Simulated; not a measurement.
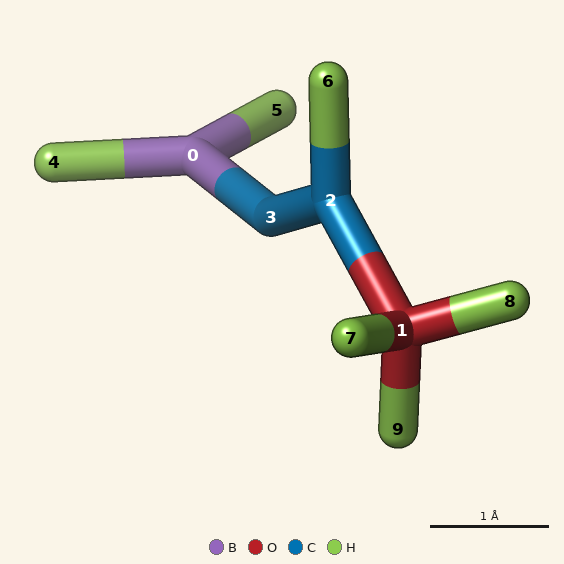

Starting geometry of the run. Atoms are numbered from 0, in the order of the input.

The calculation was set up as follows.

```yaml
crystal:
  periodic: [false, false, false]
  atoms:
    - {symbol: B, position_ang: [-1.044746, 1.809686, 0.484588]}
    - {symbol: O, position_ang: [0.715125, -1.287521, -0.702053]}
    - {symbol: C, position_ang: [0.257132, -0.385585, 0.332936]}
    - {symbol: C, position_ang: [-0.382247, 0.647425, 0.071538]}
    - {symbol: H, position_ang: [-2.206637, 1.684145, 0.673928]}
    - {symbol: H, position_ang: [-0.369671, 2.780983, 0.534069]}
    - {symbol: H, position_ang: [0.465055, -0.593510, 1.386929]}
    - {symbol: H, position_ang: [0.364634, -2.170507, -0.506113]}
    - {symbol: H, position_ang: [1.675554, -1.387019, -0.609444]}
    - {symbol: H, position_ang: [0.473372, -1.001159, -1.596733]}
basis:
  gaussian: {orbitals: def2-SVP}
total_charge: 1
hamiltonian: {xc: pbe, dispersion: d4}
relax: {f_tol: 0.03, max_steps: 250}
```

It was started with:

```sh
dft run in.yaml --threads 2 --pin off --events-out ev --progress --plain --max-ram 4352MiB
```

Result (its end):

```
961 factors; their error is unknown
mean field -4874.73663184 eV, -179.1432670049 hartree, gradient 1.9e-5 eV, S^2 0.000000; 1 other end points of the search recorded, 0 dependent functions left out
the calculation of the forces begins
reference -4874.73666597 eV, -179.1432682591 hartree; 15, 15 occupied and 71, 71 virtual orbitals, 961 factors
Total energy: -4874.84839301 eV, -179.1473741523 hartree
Atom 0 at    -1.071357     1.586994     0.053985 Å, force    -0.001252     0.001716    -0.004820 eV/Å
Atom 1 at     0.988758    -1.286048    -0.962975 Å, force    -0.001248     0.000717    -0.000897 eV/Å
Atom 2 at     0.127731    -0.444989     1.487949 Å, force     0.000059    -0.000282    -0.003271 eV/Å
Atom 3 at    -0.423230     0.480006     0.867044 Å, force     0.002988    -0.003808     0.007439 eV/Å
Atom 4 at    -1.707876     2.427890     0.644668 Å, force     0.000164    -0.000715     0.001105 eV/Å
Atom 5 at    -0.942932     1.611097    -1.151259 Å, force    -0.001191     0.000240     0.001618 eV/Å
Atom 6 at     0.521686    -1.155800     2.216195 Å, force    -0.001723     0.003085     0.000157 eV/Å
Atom 7 at     0.305669    -1.632366    -1.582277 Å, force     0.000669     0.000794     0.000279 eV/Å
Atom 8 at     1.604103    -0.696405    -1.456677 Å, force     0.001354    -0.002854     0.001741 eV/Å
Atom 9 at     0.545020    -0.793442    -0.047008 Å, force     0.000180     0.001107    -0.003352 eV/Å
Dipole moment:     0.381512    -0.474222    -0.633909 e Å
```

The run behind this (10 atoms in its input) took 47 s of wall time on 2 threads of Arm Neoverse V2. The host was shared, so the time is rough. The program was a development build.
